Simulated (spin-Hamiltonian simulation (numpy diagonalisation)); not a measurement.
# Energy levels of a silicon-centred radical in a magnetic field

Levels of a spin Hamiltonian for a silicon-centred radical with the field along x. Spin S = 1/2; g⊥ = 2.0069 and g∥ = 2.0013; A⊥(²⁹Si) = −873 MHz and A∥(²⁹Si) = −1043 MHz.

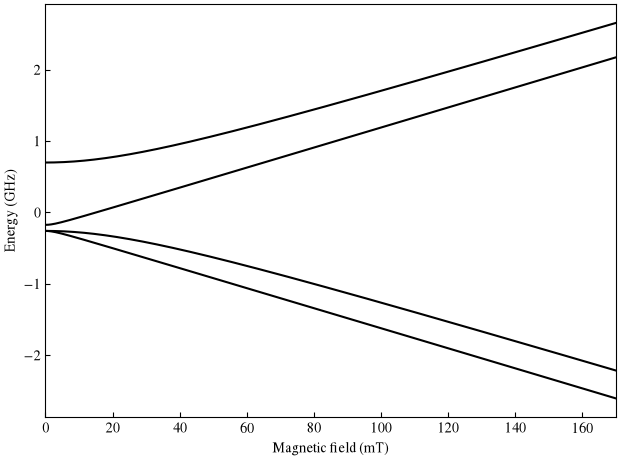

The diagram has 4 levels: 2S + 1 = 2 for the electron spin times 2I + 1 = 2 for the ²⁹Si nucleus. At zero field they fall into three groups between 0 and 958 MHz above the lowest. The splitting comes from the hyperfine coupling alone. Towards strong fields the slopes approach ±g μ_B/2h = ±14.0 GHz/T. Within each bundle neighbouring levels end up about |A|/2 = 436 MHz apart, with A the hyperfine coupling along x.

Values given without a source come from calculations.
